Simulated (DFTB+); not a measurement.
Run report: SiH4SO3, geometry relaxation (part 4 of 4)

SiH4SO3, SMILES O[Si](O)(O)S; GFN1-xTB, R-SCC, dispersion built in (DFTB+ 25.1). The geometry comes from this level: PBE0-D4/def2-TZVP.

Geometry of the input (Å):
```
O  -1.1349  1.0013  -0.5000
Si -0.0274  -0.0955  -0.0262
O  0.9258  -0.3604  -1.3222
O  -0.6194  -1.5525  0.4174
S  0.9390  0.6962  1.6911
H  -1.3754  0.9816  -1.4289
H  1.5595  -1.0771  -1.2649
H  -1.1513  -1.5868  1.2142
H  0.9726  1.9468  1.2024
```

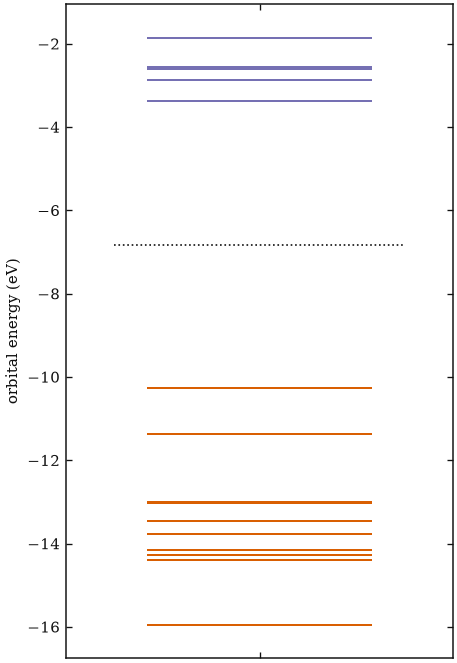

Fig. 1: Orbital energies near the frontier; the dotted line parts filled from empty levels, and levels within 0.02 eV of each other stand side by side. Highest filled −10.27 eV, lowest empty −3.39 eV, 6.88 eV apart.

**Results in brief**

```csv
quantity,value
outcome,converged
Mermin free energy,−22.067569 hartree
basis functions,38
largest force,0.064 eV/Å
HOMO,−10.27 eV
LUMO,−3.39 eV
dipole moment,1.84 D
wall time,0.71 s
peak memory,0.071 GiB
```

Settings noted for this run: optimiser.

Hardware: one thread of Intel Xeon Platinum 8488C (Sapphire Rapids). The host was shared with other jobs.
